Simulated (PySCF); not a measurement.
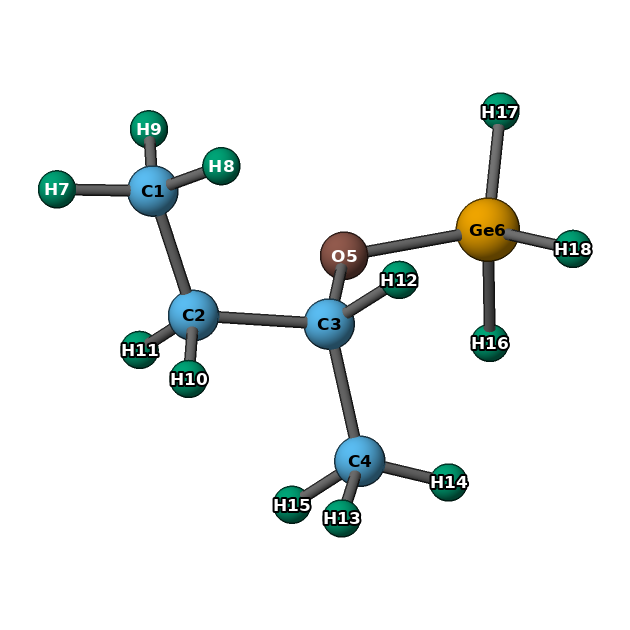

The questions are on isotropic NMR shieldings of the C atoms. Geometry: a frame of a GFN2-xTB molecular-dynamics simulation, not a minimum. Properties computed with GIAO PBE0/pcSseg-1 NMR shielding, non-relativistic, gas phase (PySCF 2.14.0).

Give the isotropic NMR shieldings of the C atoms atom by atom.

| atom | σ (ppm) |
| --- | --- |
| C1 | 174.0 |
| C2 | 143.7 |
| C3 | 102.1 |
| C4 | 164.8 |

The PBE0/pcSseg-1 NMR shielding run behind this (18 atoms in its input) took 72 s (wall time) on one thread (processor not recorded).
